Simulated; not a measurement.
# C$_{2}$H$_{5}$AlCaO (SMILES C[CH2][Al]1[O][Ca]1): what the fields show

```xyz
10

C     2.2973    0.2172   -1.3442
C     1.0903   -0.4727   -0.7061
Al    0.9775   -0.5763    1.2720
Ca    0.3454   -0.9867    4.0091
O    -0.3114   -1.3174    2.1470
H     3.2446   -0.2711   -1.0602
H     2.2503    0.2133   -2.4474
H     2.3798    1.2709   -1.0288
H     1.0048   -1.5207   -1.0583
H     0.1456    0.0112   -1.0271
```

Geometry: r2SCAN-D4/def2-SVP.

All numbers below come from isolated molecule in a Gaussian basis; Kohn-Sham density functional theory, functional PBE0.

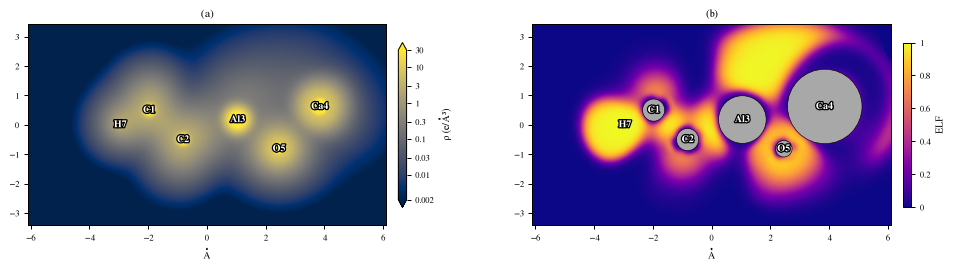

Figure 1. (a) total electron density; (b) electron localisation function on the plane of atoms Al3, Ca4 and O5. Grey discs cover the atomic cores in the ELF map.

### Describe what can be read from this map.

The plane passes through C, Al, Ca, O and H nuclei.
C–C (1.53 Å): the density is about 1.6 e/Å³ at the midpoint; the ELF peaks at about 0.95 between the atoms (a covalent bond).
Al–O (1.73 Å): ρ at the midpoint is about 0.86 e/Å³; the ELF peaks at about 0.85 in the valence shell of O, 0.6 Å from its nucleus, and is about 0.45 at the midpoint.
C–Al (1.98 Å): ρ at the midpoint is about 0.69 e/Å³; the ELF peaks at about 0.95 between the atoms; a shared but strongly polarised pair.
Ca–O (2.00 Å): ρ is about 0.65 e/Å³ halfway; the ELF peaks at about 0.85 in the valence shell of O, 0.6 Å from its nucleus, and drops to about 0.20 between the two atoms (a closed-shell, largely ionic contact).
Ca–Al (2.84 Å): ρ at the midpoint is about 0.26 e/Å³; the ELF is about 0.25 at the midpoint.

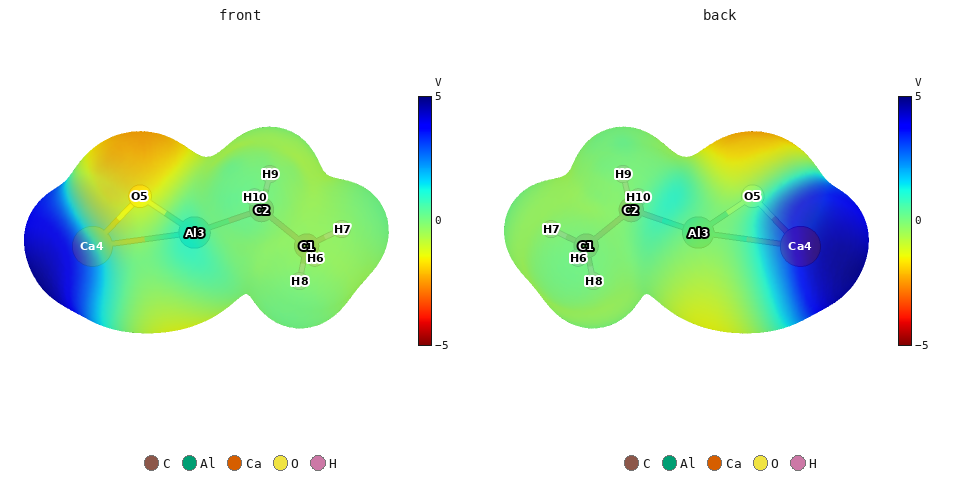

Figure 2. The molecular electrostatic potential painted on the density surface at 0.002 e/bohr³, seen from the front and from behind; the colour scale runs from red (negative) to blue (positive).

### Where is the surface potential most negative and most positive?

The most negative region (about −2.3 V) lies over O5, the most positive (about +4.8 V) over Ca4. O5 is a likely acceptor of a hydrogen bond.

### How polar is the molecule by this calculation?

Its dipole moment is 5.47 D.

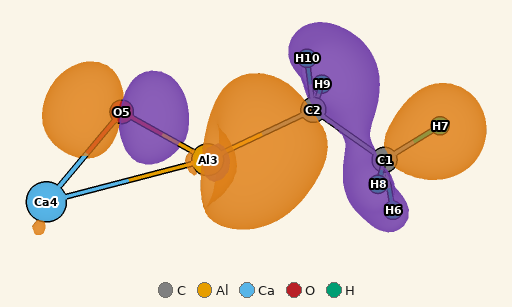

Figure 3. The HOMO−1 at ±0.1 Å⁻³ᐟ² (orange and purple are the two phases), seen at a tilt.

### Describe this orbital and give its energy.

Its weight (Hirshfeld) is mainly on C2 (about 30 %), Al3 (about 20 %), O5 (about 20 %), C1 (about 10 %) and H7 (about 5 %). Its energy is −7.36 eV.

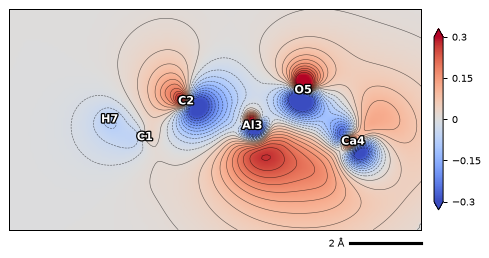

Figure 4. One frontier orbital on the plane of atoms C2, C1 and H7 (values in Å⁻³ᐟ²; the overall sign is arbitrary).

### Which orbital is it: HOMO or LUMO?

The HOMO, at −4.18 eV. Its weight (Hirshfeld) is mainly on Ca4 (about 45 %), Al3 (about 40 %), O5 (about 10 %) and C2 (about 5 %).

Timing: the run behind this (10 atoms in its input) needed 11 s on 2 threads of Arm Neoverse V2. Command: `dft run input.yaml --threads 2 --pin off --max-ram 4350MiB --events-out events.jsonl --progress --plain --runs-dir runs`. The host was shared with other jobs. The program was a development build.
